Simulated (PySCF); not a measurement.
**C$_{4}$H$_{9}$FOSi: NMR shielding calculation**

The run: NMR shielding calculation of C$_{4}$H$_{9}$FOSi. Method and program: GIAO PBE0/pcSseg-1 NMR shielding, non-relativistic, gas phase (PySCF 2.14.0).

Some settings of this run were made unusual or wrong on purpose. The geometry comes from this level: GFN2-xTB. Figures and captions count atoms from 1; the log counts them from 0 in places.

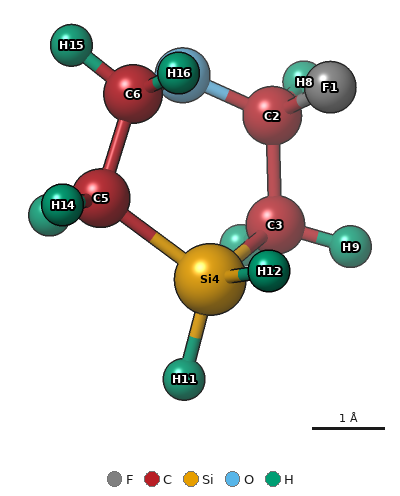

Figure 1. The input geometry (ball-and-stick view, seen at a tilt; atoms are numbered from 1 in the order of the input). Bond lengths as drawn: C–C 1.52 to 1.53 Å, C–F 1.39 Å, C–H 1.09 to 1.10 Å, C–O 1.37 to 1.42 Å, C–Si 1.90 Å and H–Si 1.46 Å.

### What the run reported

| quantity | value |
| --- | --- |
| outcome | converged |
| total energy | −621.873433 hartree |
| HOMO | −7.86 eV |
| LUMO | 0.89 eV |
| dipole moment | 1.61 D |
| isotropic shielding, F | 319.7 ppm |
| isotropic shielding, C | 74.5 to 174.1 ppm |
| isotropic shielding, Si | 406.0 ppm |
| isotropic shielding, O | 244.5 ppm |
| isotropic shielding, H | 25.5 to 31.1 ppm |
| hardware | 1 CPU thread, shared host |
| wall time | 15 s |
| peak memory | 0.81 GiB |

Some settings of this run were drawn to be unusual or wrong. It converged; results that depend on the unusual settings are not reference values.

### Input file
```
{"job": {"kind": "nmr", "xc": "PBE0", "basis": "pcSseg-1", "pop": false, "scf": {"conv": 0.1, "max_cycle": 85}}, "charge": 0, "multiplicity": 1}
F     -0.861959     0.793379    -1.868127
C     -0.949975     1.134475    -0.521731
C     -1.532475    -0.054270     0.230893
Si    -0.270913    -1.480444     0.265710
C      1.334064    -0.526912     0.629947
C      1.378984     0.716726    -0.255024
O      0.269195     1.591013    -0.079263
H     -1.620201     2.007186    -0.483947
H     -2.468210    -0.330261    -0.251639
H     -1.768067     0.282903     1.239513
H     -0.604580    -2.424201     1.334711
H     -0.201219    -2.133750    -1.043421
H      1.369993    -0.216007     1.674945
H      2.227817    -1.118349     0.437742
H      2.241725     1.342491    -0.011827
H      1.448221     0.424965    -1.309893
```

The first line tells a small driver script what to run in PySCF; the rest is the geometry in Å.

Run as:
```bash
OMP_NUM_THREADS=1 python <driver script> task.json out
```

### Log
```
final grid: 127920 points
cycle   1  E = -621.7741738946  dE =  8.193e-01  |g| = 7.399e-01  |ddm| = 3.480e+00
cycle   2  E = -621.7098236065  dE =  6.435e-02  |g| = 9.837e-01  |ddm| = 1.155e+00
cycle   3  E = -621.8725501192  dE = -1.627e-01  |g| = 7.658e-02  |ddm| = 6.990e-01
cycle   4  E = -621.8734327708  dE = -8.827e-04  |g| = 3.582e-02  |ddm| = 7.405e-02
converged SCF energy = -621.8734327708

GIAO shielding tensors (ppm)
atom      isotropic    diamagn.    paramagn.     s11        s22        s33       span
  0 F      319.673     476.915    -157.242    233.521    358.674    366.824    133.303
  1 C       74.509     241.120    -166.611     49.069     73.575    100.883     51.814
  2 C      166.127     254.564     -88.436    142.947    169.291    186.144     43.197
  3 Si     405.958     879.287    -473.329    383.366    408.506    426.003     42.636
  4 C      174.078     253.286     -79.208    154.629    182.193    185.412     30.784
  5 C      125.587     244.597    -119.010     92.796    119.131    164.835     72.039
  6 O      244.487     396.960    -152.472    176.408    237.405    319.649    143.241
  7 H       25.457      28.386      -2.928     23.023     23.215     30.133      7.110
  8 H       30.343      29.989       0.355     26.697     27.975     36.358      9.661
  9 H       30.563      31.094      -0.531     27.221     27.890     36.578      9.358
 10 H       27.512      28.461      -0.949     24.267     24.775     33.494      9.226
 11 H       27.334      28.730      -1.396     24.425     25.246     32.331      7.906
 12 H       30.478      30.778      -0.300     26.655     28.165     36.613      9.957
 13 H       31.076      29.828       1.248     27.146     27.839     38.242     11.097
 14 H       27.550      28.984      -1.435     21.928     27.190     33.531     11.603
 15 H       27.388      30.263      -2.875     23.189     27.208     31.766      8.577
```

Hardware: one thread of Arm Neoverse V1. The machine was shared with other jobs.
